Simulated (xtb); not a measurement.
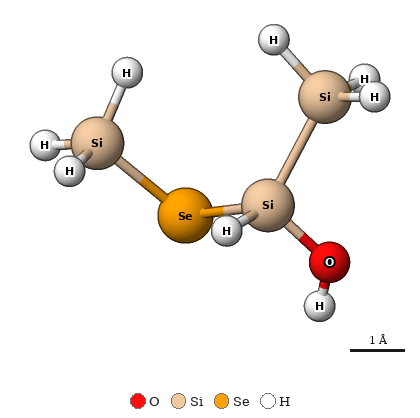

The structure as given in the input (ball-and-stick view, seen at a tilt). Bond lengths as drawn: H–O 0.96 Å, H–Si 1.45 to 1.47 Å, O–Si 1.62 Å, Se–Si 2.26 to 2.35 Å and Si–Si 2.31 Å.

**Energy and gradient calculation, with input and output: Si$_{3}$H$_{8}$SeO**

System: Si$_{3}$H$_{8}$SeO, multiplicity 3.
Method: GFN0-xTB (xtb 6.7.1).

The geometry is that of the parent species in another charge or spin state. The geometry comes from this level: GFN2-xTB.

## Output
```
* xtb version 6.7.1
   ID    Z sym.   atoms
    1    8 o      1
    2   14 si     2, 3, 5
    3   34 se     4
    4    1 h      6-13

           -------------------------------------------------
          |                Calculation Setup                |
           -------------------------------------------------

          program call               : xtb -I input.inp --grad --json --gfn 0 -- mol.coord
          coordinate file            : mol.coord
          omp threads                :                     1

           -------------------------------------------------
          |                 G F N 0 - x T B                 |
           -------------------------------------------------

      * Hamiltonian:
        H0-scaling (s, p, d)           2.000000    2.486800    2.270000
        zeta-weighting                 1.000000
      * Dispersion:
        s8                             2.850000
        a1                             0.800000
        a2                             4.600000
        s9                             0.000000
      * Repulsion:
        kExp                           1.500000
        rExp                           1.000000
      * Coulomb:
        alpha                          0.000000
        third order                    atomic
        anisotropic                    false
      * Polar bond correction:
        rad-shift                      0.053700
        strength                      -0.012900
        en-exp                         3.484700
        en-scale                       0.509700

          ...................................................
          :                      SETUP                      :
          :.................................................:
          :  # basis functions                  60          :
          :  # atomic orbitals                  56          :
          :  # shells                           30          :
          :  # electrons                        32          :
          :  electronic temp.          300.0000000     K    :
          :  accuracy                    1.0000000          :
          :  -> integral cutoff          0.2500000E+02      :
          :  -> integral neglect         0.1000000E-07      :
          ...................................................
  Checking positiv definite overlap ...  done.

         #    Occupation            Energy/Eh            Energy/eV
      -------------------------------------------------------------
         1        2.0000           -0.7603044             -20.6889
       ...           ...                  ...                  ...
        11        2.0000           -0.4562098             -12.4141
        12        2.0000           -0.4435733             -12.0702
        13        2.0000           -0.4273133             -11.6278
        14        2.0000           -0.4242181             -11.5436
        15        2.0000           -0.4122950             -11.2191
        16        1.0000           -0.3837679             -10.4429
        17        0.9981           -0.2654183              -7.2224 (HOMO)
        18        0.0019           -0.2535379              -6.8991 (LUMO)
        19        0.0000           -0.2457817              -6.6881
        20                         -0.2365614              -6.4372
        21                         -0.2266934              -6.1686
        22                         -0.2223332              -6.0500
       ...                                ...                  ...
        56                          1.3558126              36.8935
      -------------------------------------------------------------
                  HL-Gap            0.0118803 Eh            0.3233 eV
             Fermi-level            0.0000000 Eh            0.0000 eV

 EHT (total)                   0 d,  0 h,  0 min,  0.006 sec
 EHT setup                      ...        0 min,  0.000 sec (  1.326%)
 Coordination number            ...        0 min,  0.000 sec (  0.485%)
 EEQ model density              ...        0 min,  0.000 sec (  0.579%)
 D4 Dispersion                  ...        0 min,  0.000 sec (  1.936%)
 Integral evaluation            ...        0 min,  0.002 sec ( 32.310%)
 Cholesky factorization         ...        0 min,  0.000 sec (  0.972%)
 Zeroth order Hamiltonian       ...        0 min,  0.001 sec (  9.601%)
 Gradient calculation           ...        0 min,  0.003 sec ( 48.234%)

         :::::::::::::::::::::::::::::::::::::::::::::::::::::
         ::                     SUMMARY                     ::
         :::::::::::::::::::::::::::::::::::::::::::::::::::::
         :: total energy             -16.368280372486 Eh    ::
         :: gradient norm              0.059900188459 Eh/a0 ::
         :: HOMO-LUMO gap              0.323280434541 eV    ::
         ::.................................................::
         :: H0 energy                -16.345923631912 Eh    ::
         :: repulsion energy           0.139088634954 Eh    ::
         :: electrostat energy        -0.157202835728 Eh    ::
         :: -> Gsolv                   0.000000000000 Eh    ::
         ::    -> Gsasa                0.000000000000 Eh    ::
         ::    -> Gshift               0.000000000000 Eh    ::
         :: dispersion energy         -0.004242539801 Eh    ::
         :: short-range corr.          0.000000000000 Eh    ::
         :: add. restraining           0.000000000000 Eh    ::
         :: total charge               0.000000000000 e     ::
         :::::::::::::::::::::::::::::::::::::::::::::::::::::

           -------------------------------------------------
          |                Property Printout                |
           -------------------------------------------------

    * Orbital Energies and Occupations

         #    Occupation            Energy/Eh            Energy/eV
      -------------------------------------------------------------
         1        2.0000           -0.7603044             -20.6889
       ...           ...                  ...                  ...
         5        2.0000           -0.5704213             -15.5220
         6        2.0000           -0.5162815             -14.0487
         7        2.0000           -0.4781785             -13.0119
         8        2.0000           -0.4769070             -12.9773
         9        2.0000           -0.4751314             -12.9290
        10        2.0000           -0.4725772             -12.8595
        11        2.0000           -0.4562098             -12.4141
        12        2.0000           -0.4435733             -12.0702
        13        2.0000           -0.4273133             -11.6278
        14        2.0000           -0.4242181             -11.5436
        15        2.0000           -0.4122950             -11.2191
        16        1.0000           -0.3837679             -10.4429
        17        0.9981           -0.2654183              -7.2224 (HOMO)
        18        0.0019           -0.2535379              -6.8991 (LUMO)
        19        0.0000           -0.2457817              -6.6881
        20                         -0.2365614              -6.4372
        21                         -0.2266934              -6.1686
        22                         -0.2223332              -6.0500
        23                         -0.2218965              -6.0381
        24                         -0.1946022              -5.2954
        25                         -0.1754837              -4.7752
        26                         -0.1341248              -3.6497
        27                         -0.1116987              -3.0395
        28                         -0.1054344              -2.8690
       ...                                ...                  ...
        56                          1.3558126              36.8935
      -------------------------------------------------------------
                  HL-Gap            0.0118803 Eh            0.3233 eV
             Fermi-level            0.0000000 Eh            0.0000 eV

     #   Z          covCN         q      C6AA      α(0)
     1   8 o        1.576    -0.751    28.932     7.272
     2  14 si       3.495     0.552   138.537    21.991
     3  14 si       3.696     0.395   141.030    21.953
     4  34 se       1.738    -0.443   242.606    27.216
     5  14 si       3.636     0.499   137.792    21.730
     6   1 h        0.809     0.372     0.538     1.152
     7   1 h        0.917    -0.081     4.956     3.482
     8   1 h        0.918    -0.075     4.749     3.408
     9   1 h        0.918    -0.084     5.035     3.509
    10   1 h        0.917    -0.103     5.680     3.728
    11   1 h        0.919    -0.106     5.767     3.756
    12   1 h        0.921    -0.079     4.889     3.458
    13   1 h        0.919    -0.096     5.426     3.643

 Mol. C6AA /au·bohr⁶  :       5285.447433
 Mol. C8AA /au·bohr⁸  :     261269.000440
 Mol. α(0) /au        :        126.297867

Wiberg/Mayer (AO) data.
largest (>0.10) Wiberg bond orders for each atom

 ---------------------------------------------------------------------------
     #   Z sym  total        # sym  WBO       # sym  WBO       # sym  WBO
 ---------------------------------------------------------------------------
     1   8 o    2.275 --     2 si   1.229     6 h    0.960
     2  14 si   3.979 --     1 o    1.229     3 si   0.859     7 h    0.839
                             4 se   0.825     5 si   0.120
     3  14 si   3.654 --     8 h    0.865    10 h    0.865     2 si   0.859
                             9 h    0.853     4 se   0.112
     4  34 se   2.117 --     5 si   1.032     2 si   0.825     3 si   0.112
     5  14 si   3.860 --     4 se   1.032    13 h    0.886    11 h    0.882
                            12 h    0.879     2 si   0.120
     6   1 h    0.979 --     1 o    0.960
     7   1 h    0.948 --     2 si   0.839
     8   1 h    0.914 --     3 si   0.865
     9   1 h    0.913 --     3 si   0.853
    10   1 h    0.918 --     3 si   0.865
    11   1 h    0.909 --     5 si   0.882
    12   1 h    0.907 --     5 si   0.879
    13   1 h    0.910 --     5 si   0.886
 ---------------------------------------------------------------------------

Topologies differ in total number of bonds
Writing topology from bond orders to xtbtopo.mol

 dipole moment from electron density (au)
     X       Y       Z
   0.8975  -0.1117   1.3853  total (Debye):    4.205

           -------------------------------------------------
          | TOTAL ENERGY              -16.368280372486 Eh   |
          | GRADIENT NORM               0.059900188459 Eh/α |
          | HOMO-LUMO GAP               0.323280434541 eV   |
           -------------------------------------------------

------------------------------------------------------------------------
------------------------------------------------------------------------
 total:
 *  cpu-time:     0 d,  0 h,  0 min,  0.016 sec
 * ratio c/w:     1.000 speedup
 SCF:
 *  cpu-time:     0 d,  0 h,  0 min,  0.006 sec
 * ratio c/w:     1.000 speedup
```

## Standard error
```
normal termination of xtb
```

This output came from the following input.

## Input (mol.coord)
```
$coord
     -3.520068441385     -2.304161961017      2.855130509913  o
     -1.432110046286     -0.417232631056      1.655494571478  si
      2.408285870484     -2.397533328835      2.303708426748  si
     -2.575526632514      0.026342782177     -2.604326058653  se
      0.184985290340      3.007158976639     -3.942441127501  si
     -5.237394851662     -2.322435612643      2.291765357640  h
     -1.851667040476      2.151207528490      2.626076806347  h
      2.531741678206     -4.954824104246      1.253058495978  h
      2.927318047874     -2.555949069863      5.015163059406  h
      4.466632257210     -0.938343507183      1.152336093536  h
      2.741047743770      2.079416833016     -3.476699226825  h
     -0.373258704136      3.304677457701     -6.615175271865  h
     -0.269985171425      5.321695534081     -2.514091636202  h
$end
```

## File input.inp
```
$chrg 0
$spin 2
$end
```

Command:
```bash
xtb -I input.inp --grad --json --gfn 0 -- mol.coord | tee xtb.out
```

## Results in brief

- outcome: converged
- electrons treated: 32
- total energy: −16.368280 hartree
- dispersion energy: −0.004243 hartree
- basis functions: 60
- largest force: 2.112 eV/Å
- dipole moment: 4.20 D
- hardware: 1 thread of Intel Xeon @ 2.90GHz (Ice Lake), 16 GiB of memory available, shared host
- peak memory: 0.071 GiB
